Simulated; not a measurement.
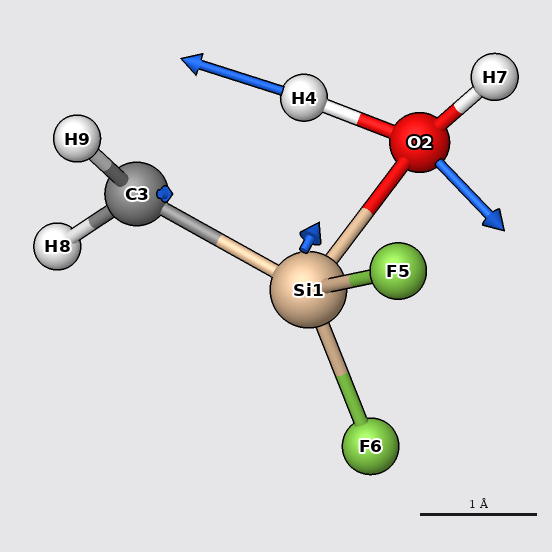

Arrows show the forces on the atoms, 2 Å of arrow for 1 eV/Å; forces under a tenth of the largest aren't drawn. Level of theory: PBE0-D4/def2-SVP.

Question: Which bond do the forces act along most?

Answer: O2–H4, now 1.076 Å: the forces push its atoms apart, so a first step downhill lengthens it.

List the force components in the frame of the picture (x right, y up, z towards the viewer), in eV/Å.

```
atom     Fx     Fy     Fz
 Si1   0.07   0.13  −0.07
  O2   0.29  −0.30   0.11
  C3   0.06   0.00  −0.05
  H4  −0.45   0.14   0.01
  F5   0.01   0.00   0.00
  F6   0.00   0.02  −0.01
  H7   0.01   0.01   0.00
  H8  −0.01   0.00   0.00
  H9   0.01   0.01   0.01
```

The PBE0-D4/def2-SVP run behind this (9 atoms in its input) needed 31 s of wall time on 4 threads of Arm Neoverse V2. The host was shared, and the program was a development build.
